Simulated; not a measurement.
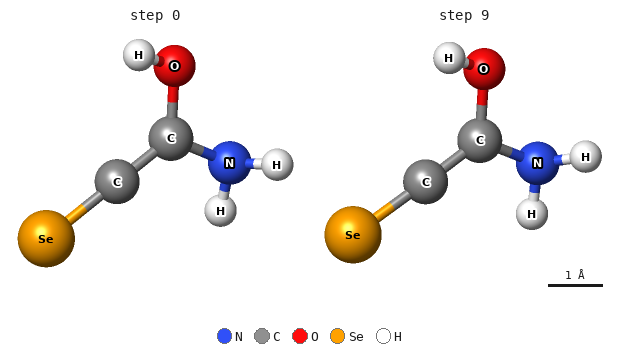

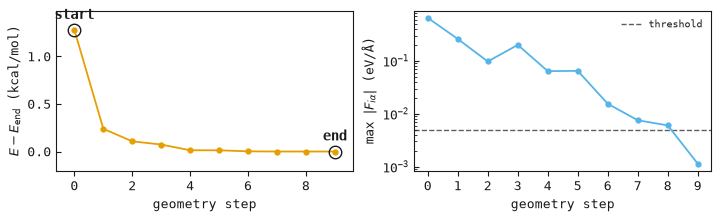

First and last geometry of a relaxation of C2H3NOSe, with the history of the run. A ball-and-stick model, seen at a tilt.

The start comes from PBE-D4/def2-SVP.

Level of theory: RKS PBE0-D4/def2-TZVP. Settings: force threshold 0.005 eV/Å; at most 150 steps.

Did the run converge, and what did it change?

Answer. It converged. An H atom moves most after the best rigid fit: 0.17 Å. By element the largest moves are H 0.17 Å, Se 0.08 Å, O 0.07 Å, C 0.04 Å, N 0.03 Å. Near-neighbour distances that change, for instance: C–C 1.340 → 1.318 Å, C–Se 1.725 → 1.706 Å, H–N 1.029 → 1.013 Å, H–O 0.977 → 0.962 Å. After 9 geometry steps the energy has fallen by 1.28 kcal/mol. Largest force component: 0.65 eV/Å at the start, 0.0011 eV/Å at the end.

Timing: the PBE0-D4/def2-TZVP relaxation behind this (8 atoms in its input) took 23 s on 4 threads of Intel Xeon Platinum 8488C. The host was shared, so the time is rough. The program was a development build.
